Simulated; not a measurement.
# AlSiH$_{3}$ClF$_{2}$: geometry relaxation

AlSiH$_{3}$ClF$_{2}$, multiplicity 2, computed with UKS PBE0/def2-SVP.

The input holds or restrains some coordinates. It belongs to a series of runs on one base structure; here: pulled along the bonds that form and break, towards end B.

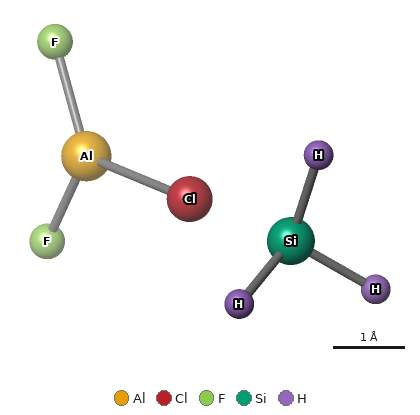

*The input geometry (ball-and-stick view, seen at a tilt). Sticks mark near contacts.*

Input
```yaml
crystal:
  periodic: [false, false, false]
  atoms:
    - { symbol: Al, position_ang: [0.0, 0.0, 0.0] }
    - { symbol: Cl, position_ang: [0.0, 0.0, 2.48] }
    - { symbol: F, position_ang: [1.4635, 0.0, -0.845] }
    - { symbol: F, position_ang: [-1.4635, 0.0, -0.845] }
    - { symbol: Si, position_ang: [0.0, 0.0, 4.91] }
    - { symbol: H, position_ang: [-0.7436, -1.1581, 5.3974] }
    - { symbol: H, position_ang: [1.3747, -0.0649, 5.3974] }
    - { symbol: H, position_ang: [-0.6311, 1.223, 5.3974] }
magnetization:
  spin_polarized: true
  initial_magnetization: 1
basis:
  gaussian: { orbitals: def2-SVP }
hamiltonian:
  xc: pbe0
relax:
  f_tol: 0.15
  max_steps: 25
  restrain:
    - { distance: [1, 4], at: 2.13, k: 30.0 }
    - { distance: [0, 1], at: 3.43, k: 30.0 }
```

Command:
```bash
dft run input.yaml --threads 4 --pin off --max-ram 5120MiB --backend cpu --events-out ev --progress --plain --runs-dir out
```

Output
```
The last accepted step is kept in [file] (removed where the run ends without a failure and the disk answers)
Engine: dft, aarch64-unknown-linux-gnu
Functional definition: PBE0
  parameter a = 0.25
  parameter kappa = 0.804
  parameter beta = 0.06672455060314922
  exchange = (1 - a)*pbe_x(kappa = kappa, mu = beta*pi^2/3) + a*exact_x
  correlation = pbe_c(beta = beta)
950 factors; integrals over basis functions are off by at most 5.9e-4 eV
mean field evaluation 1: about -32450.1974 eV, gradient 3.4e1 eV
mean field evaluation 2: about -32442.0358 eV, gradient 6.2e1 eV
mean field evaluation 4: about -32454.2048 eV, gradient 1.1e0 eV
mean field evaluation 8: about -32454.2279 eV, gradient 5.1e-2 eV
mean field evaluation 16: about -32454.2279 eV, gradient 4.5e-5 eV
mean field -32454.22790795 eV, -1192.6708773515 hartree, gradient 4.5e-5 eV, S^2 0.758740; 0 other end points of the search recorded, 0 dependent functions left out
the calculation of the forces begins
reference -32454.22794618 eV, -1192.6708787561 hartree; 33, 32 occupied and 64, 65 virtual orbitals, 950 factors
relax step   1: F+E_penalty+E_count = -32454.22790795 eV  Δ(F+E_penalty+E_count) = +0.000e0 eV  max|allowed force component| = 7.315e-1 eV/Å  E_restraint = 14.88750000 eV  max|allowed force component, restraints' pulls added| = 3.751e1 eV/Å  Δτ_max = 0.0000 Å  (29 SCF iters, accepted)
  distance Cl 1 - Si 4 = 2.4300 Å
  distance Al 0 - Cl 1 = 2.4800 Å
these checks for a lower state are left out or cut short: starts, cluster_reference, orbital_swaps, neighbouring_geometries, increment
950 factors; integrals over basis functions are off by at most 6.0e-4 eV
mean field -32454.40663529 eV, -1192.6774454599 hartree, gradient 2.3e-5 eV, S^2 0.753165; 0 other end points of the search recorded, 0 dependent functions left out
the calculation of the forces begins
reference -32454.40667646 eV, -1192.6774469729 hartree; 33, 32 occupied and 64, 65 virtual orbitals, 950 factors
relax step   2: F+E_penalty+E_count = -32454.40663529 eV  Δ(F+E_penalty+E_count) = -1.787e-1 eV  max|allowed force component| = 1.347e0 eV/Å  E_restraint = 5.80638117 eV  max|allowed force component, restraints' pulls added| = 2.253e1 eV/Å  Δτ_max = 0.1949 Å  (36 SCF iters, accepted)
  distance Cl 1 - Si 4 = 2.2207 Å
  distance Al 0 - Cl 1 = 2.8145 Å
these checks for a lower state are left out or cut short: starts, cluster_reference, orbital_swaps, neighbouring_geometries, increment
950 factors; integrals over basis functions are off by at most 6.0e-4 eV
mean field evaluation 32: about -32454.4286 eV, gradient 9.6e-6 eV
mean field -32454.42855112 eV, -1192.6782508517 hartree, gradient 9.6e-6 eV, S^2 0.751655; 0 other end points of the search recorded, 0 dependent functions left out
the calculation of the forces begins
reference -32454.42859390 eV, -1192.6782524241 hartree; 33, 32 occupied and 64, 65 virtual orbitals, 950 factors
relax step   3: F+E_penalty+E_count = -32454.42855112 eV  Δ(F+E_penalty+E_count) = -2.192e-2 eV  max|allowed force component| = 1.715e0 eV/Å  E_restraint = 1.15059457 eV  max|allowed force component, restraints' pulls added| = 6.230e0 eV/Å  Δτ_max = 0.1949 Å  (32 SCF iters, accepted)
  distance Cl 1 - Si 4 = 2.0489 Å
  distance Al 0 - Cl 1 = 3.1652 Å
these checks for a lower state are left out or cut short: starts, cluster_reference, orbital_swaps, neighbouring_geometries, increment
950 factors; integrals over basis functions are off by at most 6.4e-4 eV
mean field -32454.51578468 eV, -1192.6814566260 hartree, gradient 1.4e-5 eV, S^2 0.751528; 0 other end points of the search recorded, 0 dependent functions left out
the calculation of the forces begins
reference -32454.51582785 eV, -1192.6814582126 hartree; 33, 32 occupied and 64, 65 virtual orbitals, 950 factors
relax step   4: F+E_penalty+E_count = -32454.51578468 eV  Δ(F+E_penalty+E_count) = -8.723e-2 eV  max|allowed force component| = 1.207e0 eV/Å  E_restraint = 0.00126749 eV  max|allowed force component, restraints' pulls added| = 9.820e-1 eV/Å  Δτ_max = 0.1979 Å  (31 SCF iters, accepted)
  distance Cl 1 - Si 4 = 2.1247 Å
  distance Al 0 - Cl 1 = 3.4225 Å
these checks for a lower state are left out or cut short: starts, cluster_reference, orbital_swaps, neighbouring_geometries, increment
950 factors; integrals over basis functions are off by at most 6.5e-4 eV
mean field -32454.66167457 eV, -1192.6868179807 hartree, gradient 1.4e-5 eV, S^2 0.751338; 0 other end points of the search recorded, 0 dependent functions left out
the calculation of the forces begins
reference -32454.66171626 eV, -1192.6868195126 hartree; 33, 32 occupied and 64, 65 virtual orbitals, 950 factors
relax step   5: F+E_penalty+E_count = -32454.66167457 eV  Δ(F+E_penalty+E_count) = -1.459e-1 eV  max|allowed force component| = 5.378e-1 eV/Å  E_restraint = 0.00363618 eV  max|allowed force component, restraints' pulls added| = 4.552e-1 eV/Å  Δτ_max = 0.1754 Å  (34 SCF iters, accepted)
  distance Cl 1 - Si 4 = 2.1148 Å
  distance Al 0 - Cl 1 = 3.4265 Å
these checks for a lower state are left out or cut short: starts, cluster_reference, orbital_swaps, neighbouring_geometries, increment
950 factors; integrals over basis functions are off by at most 6.5e-4 eV
mean field -32454.69256497 eV, -1192.6879531818 hartree, gradient 1.8e-5 eV, S^2 0.751185; 0 other end points of the search recorded, 0 dependent functions left out
the calculation of the forces begins
reference -32454.69260603 eV, -1192.6879546908 hartree; 33, 32 occupied and 64, 65 virtual orbitals, 950 factors
relax step   6: F+E_penalty+E_count = -32454.69256497 eV  Δ(F+E_penalty+E_count) = -3.089e-2 eV  max|allowed force component| = 4.700e-1 eV/Å  E_restraint = 0.00411340 eV  max|allowed force component, restraints' pulls added| = 1.099e-1 eV/Å  Δτ_max = 0.1630 Å  (31 SCF iters, accepted)
  distance Cl 1 - Si 4 = 2.1135 Å
  distance Al 0 - Cl 1 = 3.4311 Å
these checks for a lower state are left out or cut short: starts, cluster_reference, orbital_swaps, neighbouring_geometries, increment
950 factors; integrals over basis functions are off by at most 6.5e-4 eV
mean field -32454.67188463 eV, -1192.6871931933 hartree, gradient 1.2e-5 eV, S^2 0.751157; 0 other end points of the search recorded, 0 dependent functions left out
the calculation of the forces begins
reference -32454.67192431 eV, -1192.6871946517 hartree; 33, 32 occupied and 64, 65 virtual orbitals, 950 factors
relax step   7: F+E_penalty+E_count = -32454.67188463 eV  Δ(F+E_penalty+E_count) = +2.068e-2 eV  max|allowed force component| = 1.051e0 eV/Å  E_restraint = 0.01771030 eV  max|allowed force component, restraints' pulls added| = 1.163e0 eV/Å  Δτ_max = 0.1963 Å  (34 SCF iters, rejected (line search))
  distance Cl 1 - Si 4 = 2.1079 Å
  distance Al 0 - Cl 1 = 3.4563 Å
these checks for a lower state are left out or cut short: starts, cluster_reference, orbital_swaps, neighbouring_geometries, increment
950 factors; integrals over basis functions are off by at most 6.5e-4 eV
mean field evaluation 64: about -32454.6857 eV, gradient 2.0e-1 eV
mean field -32454.70355776 eV, -1192.6883571596 hartree, gradient 1.2e-5 eV, S^2 0.751152; 0 other end points of the search recorded, 0 dependent functions left out
the calculation of the forces begins
reference -32454.70359871 eV, -1192.6883586642 hartree; 33, 32 occupied and 64, 65 virtual orbitals, 950 factors
relax step   8: F+E_penalty+E_count = -32454.70355776 eV  Δ(F+E_penalty+E_count) = -1.099e-2 eV  max|allowed force component| = 4.700e-1 eV/Å  E_restraint = 0.00425491 eV  max|allowed force component, restraints' pulls added| = 2.755e-1 eV/Å  Δτ_max = 0.0964 Å  (31 SCF iters, accepted)
  distance Cl 1 - Si 4 = 2.1132 Å
  distance Al 0 - Cl 1 = 3.4308 Å
these checks for a lower state are left out or cut short: starts, cluster_reference, orbital_swaps, neighbouring_geometries, increment
950 factors; integrals over basis functions are off by at most 6.5e-4 eV
mean field -32454.71815600 eV, -1192.6888936348 hartree, gradient 2.0e-5 eV, S^2 0.751097; 0 other end points of the search recorded, 0 dependent functions left out
the calculation of the forces begins
reference -32454.71819626 eV, -1192.6888951143 hartree; 33, 32 occupied and 64, 65 virtual orbitals, 950 factors
relax step   9: F+E_penalty+E_count = -32454.71815600 eV  Δ(F+E_penalty+E_count) = -1.460e-2 eV  max|allowed force component| = 4.971e-1 eV/Å  E_restraint = 0.00393767 eV  max|allowed force component, restraints' pulls added| = 6.875e-2 eV/Å  Δτ_max = 0.1000 Å  (30 SCF iters, accepted)
  distance Cl 1 - Si 4 = 2.1138 Å
  distance Al 0 - Cl 1 = 3.4295 Å
```

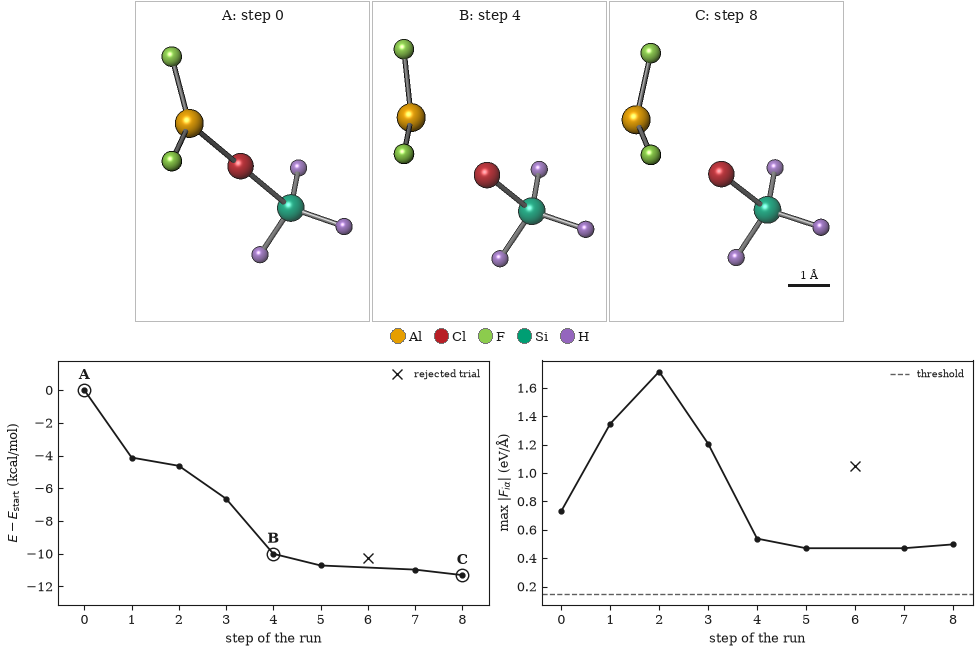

*Frames of the restrained relaxation (ball-and-stick view, seen at a tilt) above the curves, on which the letters mark them (the first geometry is step 0 here and step 1 in the log).*

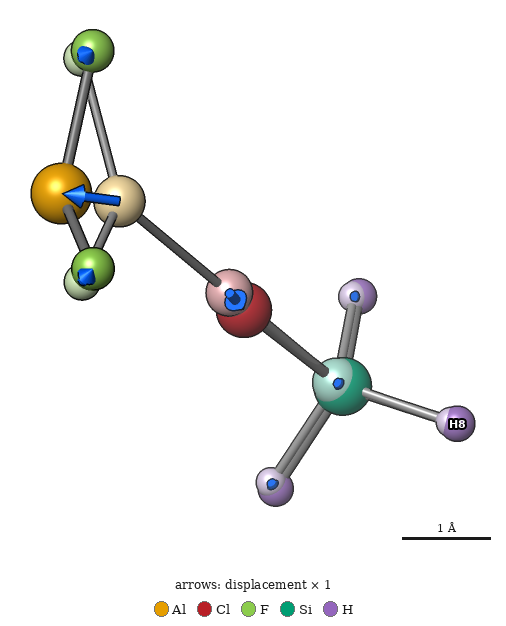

*Start (faint) and end (solid) with the displacements as blue arrows, at true length (ball-and-stick view, seen at a tilt). The two geometries are laid on each other by the best rigid fit.*

The energy falls by 11.3 kcal/mol in 8 geometry steps. The largest force component goes from 0.73 to 0.5 eV/Å. The line search rejected the trial step at point 6 (counted from 0) and went back. The atom that moves furthest after the best rigid fit is Al1 (0.69 Å). Largest moves by element: Al 0.69 Å, Cl 0.43 Å, F 0.27 Å, H 0.12 Å, Si 0.11 Å. Distances before and after: Al1–Cl2 2.480 → 3.429 Å, Cl2–Si5 2.430 → 2.114 Å, Si5–H6 1.460 → 1.487 Å, Al1–F3 1.690 → 1.667 Å. Bonds break: Al1–Cl2 (2.48 → 3.43 Å). Among the angles that change: F3–Al1–F4 120.0° → 117.5°. (Atoms are counted from 1 in the order of the input.)

```
950 factors; integrals over basis functions are off by at most 6.5e-4 eV
mean field -32454.71815600 eV, -1192.6888936348 hartree, gradient 2.0e-5 eV, S^2 0.751097; 1 other end points of the search recorded, 0 dependent functions left out
the calculation of the forces begins
reference -32454.71819626 eV, -1192.6888951143 hartree; 33, 32 occupied and 64, 65 virtual orbitals, 950 factors
Total energy: -32454.71819626 eV, -1192.6888951143 hartree
Atom 0 at    -0.000328    -0.479893    -0.493192 Å, force    -0.001095     0.070770    -0.038746 eV/Å
Atom 1 at     0.000508    -0.058741     2.910302 Å, force     0.002815     0.007389     0.427200 eV/Å
Atom 2 at     1.424845     0.227312    -0.991650 Å, force    -0.047599    -0.035324     0.057498 eV/Å
Atom 3 at    -1.425259     0.228042    -0.991453 Å, force     0.048636    -0.035890     0.057906 eV/Å
Atom 4 at     0.000433     0.009673     5.023001 Å, force    -0.003953     0.002141    -0.497067 eV/Å
Atom 5 at    -0.764617    -1.166018     5.516134 Å, force     0.002219    -0.000168    -0.002427 eV/Å
Atom 6 at     1.413680    -0.041882     5.482181 Å, force    -0.002545    -0.003227    -0.004691 eV/Å
Atom 7 at    -0.649263     1.281506     5.436877 Å, force     0.001523    -0.005691     0.000325 eV/Å
Dipole moment:     0.000362    -0.301989     0.797859 e Å
```

Trajectory as extended XYZ (Å, eV, eV/Å), 9 frames, from step=1 to step=9
```
8
Properties=species:S:1:pos:R:3:forces:R:3 step=1 energy=-32454.22791
Al    0.0000    0.0000    0.0000    0.0000   0.0000  -0.2987
Cl    0.0000    0.0000    2.4800   -0.0011   0.0002   0.0112
F     1.4635    0.0000   -0.8450   -0.7315   0.0000   0.4008
F    -1.4635    0.0000   -0.8450    0.7314   0.0000   0.4008
Si    0.0000    0.0000    4.9100    0.0039  -0.0012  -0.5449
H    -0.7436   -1.1581    5.3974   -0.3408  -0.5293   0.0097
H     1.3747   -0.0649    5.3974    0.6281  -0.0297   0.0113
H    -0.6311    1.2230    5.3974   -0.2899   0.5599   0.0098
8
Properties=species:S:1:pos:R:3:forces:R:3 step=2 energy=-32454.40663
Al    0.0000    0.0000   -0.1396    0.0000   0.0000   0.7395
Cl    0.0000    0.0000    2.6749   -0.0007   0.0001   1.3472
F     1.4800    0.0000   -0.8639    0.4191   0.0000  -0.4851
F    -1.4800    0.0000   -0.8639   -0.4192   0.0000  -0.4851
Si    0.0000    0.0000    4.8956    0.0016  -0.0006  -0.8885
H    -0.7461   -1.1620    5.3964   -0.2298  -0.3573  -0.0765
H     1.3793   -0.0651    5.3964    0.4245  -0.0201  -0.0751
H    -0.6332    1.2271    5.3964   -0.1955   0.3779  -0.0764
8
Properties=species:S:1:pos:R:3:forces:R:3 step=3 energy=-32454.42855
Al    0.0000    0.0000   -0.2954   -0.0001   0.0000   1.7150
Cl    0.0000    0.0000    2.8697   -0.0003   0.0001  -0.5467
F     1.5064    0.0000   -0.8942    1.2414   0.0000  -0.9659
F    -1.5064    0.0000   -0.8942   -1.2415   0.0000  -0.9658
Si    0.0000    0.0000    4.9187    0.0006  -0.0003   0.4710
H    -0.7511   -1.1697    5.3959   -0.1942  -0.3023   0.0972
H     1.3885   -0.0656    5.3959    0.3592  -0.0170   0.0982
H    -0.6374    1.2353    5.3959   -0.1651   0.3196   0.0972
8
Properties=species:S:1:pos:R:3:forces:R:3 step=4 energy=-32454.51578
Al    0.0000    0.0000   -0.4884    0.0000   0.0000   1.2068
Cl    0.0000    0.0000    2.9341    0.0004   0.0000   0.7233
F     1.5324    0.0000   -1.0904    0.3825   0.0000  -0.6248
F    -1.5324    0.0000   -1.0904   -0.3825   0.0000  -0.6247
Si    0.0001    0.0000    5.0588   -0.0007   0.0000  -0.7282
H    -0.7609   -1.1850    5.5227   -0.0481  -0.0749   0.0159
H     1.4067   -0.0664    5.5231    0.0893  -0.0042   0.0159
H    -0.6458    1.2515    5.5227   -0.0409   0.0791   0.0159
8
Properties=species:S:1:pos:R:3:forces:R:3 step=5 energy=-32454.66167
Al   -0.0004   -0.1683   -0.4389   -0.0048   0.0249  -0.3126
Cl    0.0005   -0.0279    2.9846    0.0000   0.0107   0.5378
F     1.4661    0.0844   -1.2208   -0.4505  -0.0168   0.1470
F    -1.4663    0.0846   -1.2222    0.4552  -0.0177   0.1500
Si    0.0001    0.0025    5.0993   -0.0006   0.0047  -0.4685
H    -0.7638   -1.1815    5.5773    0.0059   0.0092  -0.0154
H     1.4124   -0.0585    5.5645   -0.0132   0.0006  -0.0175
H    -0.6485    1.2647    5.5485    0.0080  -0.0157  -0.0208
8
Properties=species:S:1:pos:R:3:forces:R:3 step=6 energy=-32454.69257
Al   -0.0003   -0.3311   -0.4482   -0.0008   0.0049  -0.1423
Cl    0.0007   -0.0322    2.9699    0.0008   0.0181   0.4700
F     1.4205    0.1569   -1.1717   -0.0301  -0.0081   0.0840
F    -1.4209    0.1569   -1.1722    0.0309  -0.0084   0.0845
Si    0.0002    0.0082    5.0829   -0.0015  -0.0157  -0.4533
H    -0.7637   -1.1761    5.5599    0.0051   0.0128  -0.0093
H     1.4130   -0.0537    5.5455   -0.0123   0.0059  -0.0146
H    -0.6495    1.2712    5.5261    0.0080  -0.0095  -0.0189
8
Properties=species:S:1:pos:R:3:forces:R:3 step=7 energy=-32454.67188 accepted=F
Al   -0.0002   -0.5226   -0.4917    0.0002   1.0507  -0.7159
Cl    0.0011   -0.0294    2.9293   -0.0003   0.0107   0.3385
F     1.4194    0.2385   -1.0369   -0.7126  -0.5243   0.4013
F    -1.4198    0.2384   -1.0371    0.7123  -0.5242   0.4014
Si    0.0000    0.0130    5.0367    0.0009  -0.0118  -0.3695
H    -0.7644   -1.1694    5.5172    0.0069   0.0098  -0.0139
H     1.4128   -0.0461    5.4989   -0.0116  -0.0008  -0.0181
H    -0.6488    1.2776    5.4757    0.0041  -0.0099  -0.0239
8
Properties=species:S:1:pos:R:3:forces:R:3 step=8 energy=-32454.70356
Al   -0.0002   -0.4256   -0.4672   -0.0004   0.2537  -0.3001
Cl    0.0010   -0.0466    2.9426   -0.0001   0.0217   0.4289
F     1.4255    0.2011   -1.0876   -0.2502  -0.1301   0.1797
F    -1.4259    0.2011   -1.0878    0.2505  -0.1303   0.1799
Si    0.0000    0.0098    5.0550    0.0004  -0.0087  -0.4700
H    -0.7655   -1.1708    5.5358    0.0050   0.0033   0.0040
H     1.4134   -0.0458    5.5142   -0.0049  -0.0048  -0.0054
H    -0.6483    1.2767    5.4872   -0.0004  -0.0049  -0.0170
8
Properties=species:S:1:pos:R:3:forces:R:3 step=9 energy=-32454.71816
Al   -0.0003   -0.4799   -0.4932   -0.0011   0.0708  -0.0387
Cl    0.0005   -0.0587    2.9103    0.0028   0.0074   0.4272
F     1.4248    0.2273   -0.9917   -0.0476  -0.0353   0.0575
F    -1.4253    0.2280   -0.9915    0.0486  -0.0359   0.0579
Si    0.0004    0.0097    5.0230   -0.0040   0.0021  -0.4971
H    -0.7646   -1.1660    5.5161    0.0022  -0.0002  -0.0024
H     1.4137   -0.0419    5.4822   -0.0025  -0.0032  -0.0047
H    -0.6493    1.2815    5.4369    0.0015  -0.0057   0.0003
```

Key numbers

| quantity | value |
| --- | --- |
| outcome | converged under the restraints of the input |
| total energy | −32454.7182 eV |
| mean-field energy | −32454.7182 eV |
| ⟨S²⟩ | 0.751 |
| largest force (length of the vector) at the end, held atoms and coordinates included | 0.497 eV/Å |
| hardware | 4 threads of Arm Neoverse V1, 24 GiB of memory available, shared host |
| wall time | 21 s (CPU time 78 s) |
| peak memory | 0.3 GiB |
